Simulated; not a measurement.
# Calculations on AlH3O and related structures

**1. Relaxation**

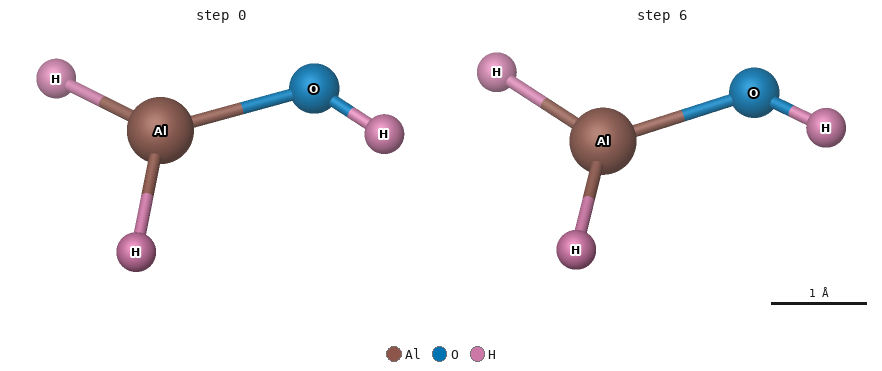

The structure of AlH3O before (left) and after (right) a relaxation, at one scale.

A ball-and-stick model, seen from a free direction.

Theory: RKS PBE0-D4/def2-TZVP. Set-up: force threshold 0.005 eV/Å; at most 200 steps.

What changed between the two?

After 6 geometry steps the energy has fallen by 2.31 kcal/mol. The largest force component goes from 0.76 to 0.0017 eV/Å. The largest move after the best rigid fit is that of the Al atom, 0.16 Å. By element the largest moves are Al 0.16 Å, H 0.09 Å, O 0.06 Å. Among the contacts that change: Al–O 1.718 → 1.696 Å, Al–H 1.588 → 1.577 Å. Bond angles that change, for instance: H–Al–H 122.2° → 124.4°, Al–O–H 121.2° → 123.3°.

**2. Relaxation**

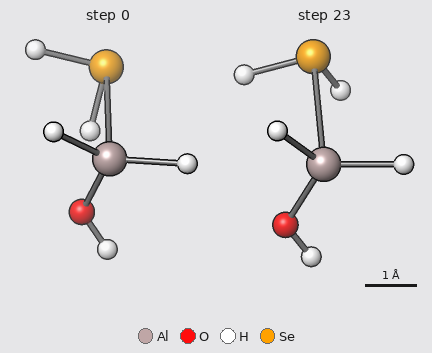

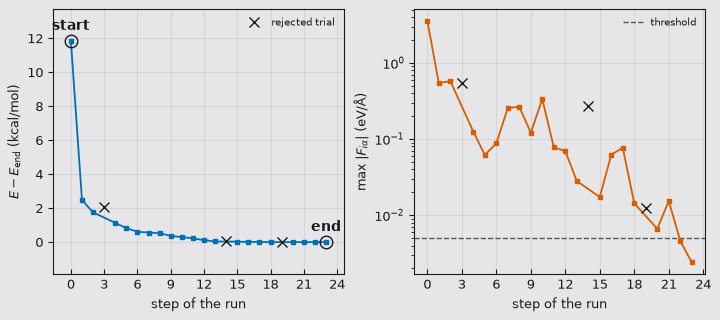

First and last geometry of a relaxation of AlH5SeO (started from a transition state, displaced along its imaginary mode), with the history of the run. The picture is a ball-and-stick view, seen from a free direction.

These are results of RKS PBE0-D4/def2-TZVP, not measurements. (force threshold 0.005 eV/Å; at most 200 steps)

**Did the run converge, and what did it change?**

It converged. The atom that moves furthest after the best rigid fit is an H atom (1.21 Å). By element the largest moves are H 1.21 Å, O 0.50 Å, Se 0.46 Å, Al 0.13 Å. Near-neighbour distances that change, for instance: H–Se 1.332 → 1.469 Å, Al–Se 2.699 → 2.723 Å, Al–O 1.736 → 1.718 Å, H–O 0.940 → 0.955 Å. Among the angles between lasting bonds that change: Al–Se–H 59.0° → 96.3°, O–Al–Se 82.4° → 99.9°, H–Al–Se 102.8° → 93.3°. Among other motions, groups turn about Al–Se by about 45°. After 20 accepted moves (23 points after the start) the energy has fallen by 11.8 kcal/mol. Largest force component: 3.6 eV/Å at the start, 0.0024 eV/Å at the end. The line search rejected the trial steps at points 3, 14, 19 of the run, counted from 0.

**3. Reaction**

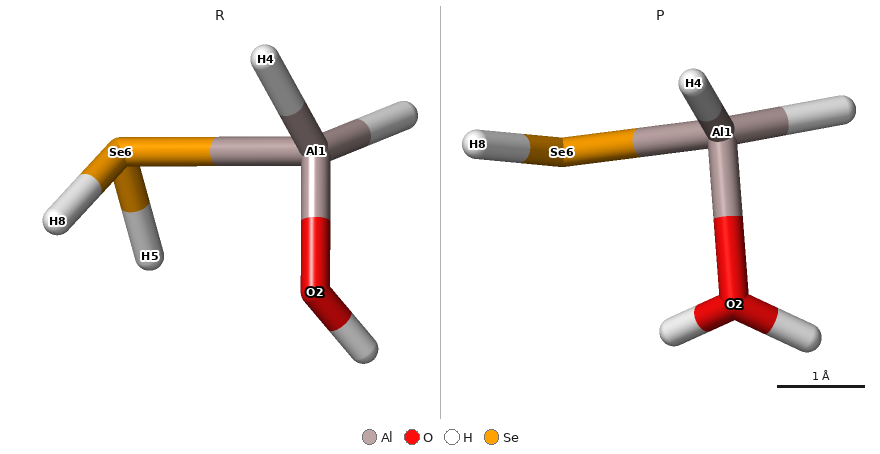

Reactant (R) and product (P) of one elementary step of AlH$_{5}$SeO. Style: stick. Shown from a free direction.

Stationary points at PBE0-D4/def2-TZVP, single-point energies with wB97X-V, CCSD(T)/CBS, PBE-QIDH (def2-TZVPP where no basis is named). The energies are electronic, without zero-point or thermal terms, and both ends are the minima reached downhill from the saddle, with any fragments still in contact. CCSD(T)/CBS stands for a frozen-core estimate: MP2 correlation extrapolated from def2-TZVPP and def2-QZVPP, CCSD(T) minus MP2 from the smaller set.

R:
```xyz
8

Al   -0.3004    0.8924   -0.5026
O     1.2718    0.4102   -0.9985
H    -1.5458    0.4761   -1.4075
H    -0.3508    2.1344    0.4860
H    -0.3715   -2.1022    0.7141
Se   -0.7385   -0.9109    1.4906
H     1.4012   -0.1307   -1.7752
H     0.6342   -0.7694    1.9931
```

P:
```xyz
8

Al   -0.5738    0.6616   -0.0827
O     1.0657   -0.1962   -0.8676
H    -1.5236    0.5918   -1.3571
H    -0.0464    2.0214    0.5311
H     1.0950   -1.0295   -0.3634
Se   -0.9145   -1.1368    1.4493
H     1.0037   -0.4159   -1.8046
H    -0.1060   -0.4965    2.4949
```

> What is the transition state like, and how high is the barrier?

From R over the saddle to P, a bond forms: O2–H5 (3.46 → 1.46 → 0.97 Å). A bond breaks: H5–Se6 (1.47 → 1.62 → 2.71 Å). Bonds that stay but change much: Al1–O2 (1.72 → 1.80 → 2.01 Å), Al1–Se6 (2.72 → 2.61 → 2.39 Å). The saddle has one imaginary mode, 649i cm⁻¹. With wB97X-V the barrier is 8.2 kcal/mol from R and 16.2 kcal/mol from P, and P lies 8.0 kcal/mol below R.

```csv
level,barrier from R (kcal/mol),barrier from P (kcal/mol),P less R (kcal/mol)
wB97X-V,8.2,16.2,−8.0
CCSD(T)/CBS,7.7,16.1,−8.4
PBE-QIDH,6.6,16.5,−9.9
```

Against CCSD(T)/CBS, wB97X-V comes closest on the barrier from R (+0.5 kcal/mol) and PBE-QIDH misses most (−1.1 kcal/mol).

Saddle geometry:

```xyz
8

Al   -0.4438    0.7866   -0.3462
O     1.0301   -0.1356   -0.8215
H    -1.6268    0.6629   -1.3962
H    -0.1568    2.0687    0.5340
H     0.5121   -1.0798    0.1646
Se   -0.6554   -1.2478    1.2785
H     1.1650   -0.4488   -1.7182
H     0.1758   -0.6064    2.3050
```

The saddle point in the same view, with dashed sticks for the bonds that form or break:

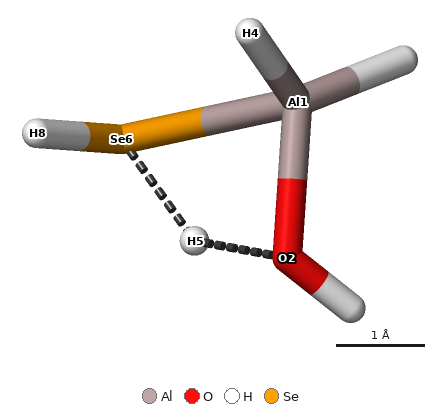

**4. Path**

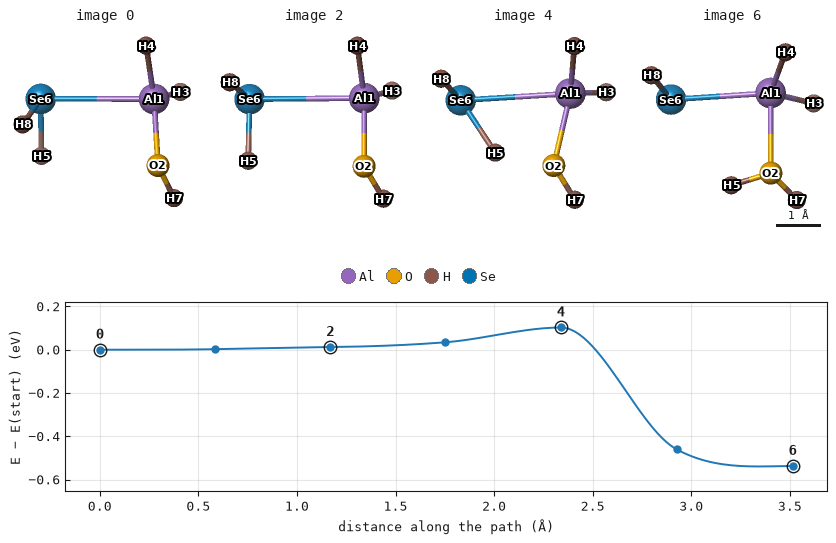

A search for the minimum-energy path of AlH5SeO by the nudged elastic band. Images are numbered from 0 (start) to 6 (end). Style: ball-and-stick. Shown at a tilt.

These are results of RKS PBE0-D4/def2-SVP, not measurements. Set-up: 5 movable images; climbing image.

Read off the barrier and say what moves.

Answer. The highest point, image 4, lies 0.10 eV above the start and 0.64 eV above the end; the end is at −0.54 eV relative to the start. A hydrogen atom shifts from one atom to another. Breaking: H5–Se6 (1.47 → 1.60 at the top → 2.71 Å). Forming: O2–H5 (3.46 → 1.51 at the top → 0.97 Å). The band converged in 13 iterations. The largest component of the band force went from 2.6 to 0.017 eV/Å. The climbing image converged on the top of the path. The largest force component is 0.19 eV/Å at the start and 0.19 eV/Å at the end; unless such forces sit on atoms held in place, that end is no minimum, and the barrier measured from it can be far off.

Cost: 12 of the runs behind this (inputs of 5 to 8 atoms) took 2.1 to 67 s of wall time each (median 2.7 s), on 4 threads of Intel Xeon 6975P-C. Among them: PBE0-D4/def2-TZVP relaxation (5 atoms), 2.4 s; wB97X-V/def2-TZVPP (3 runs, 8 atoms), 2.5 to 2.8 s each; PBE0-D4/def2-TZVP (8 atoms), 27 s; PBE0-D4/def2-TZVP vibrational analysis (3 runs, 8 atoms), 39 to 41 s each. Launch command: `dft run in.yaml --threads 4 --pin off --events-out ev --progress --plain --max-ram 9574MiB`. The times give a sense of scale, and aren't a controlled comparison. The hosts were shared, so the times are rough. The program was a development build.
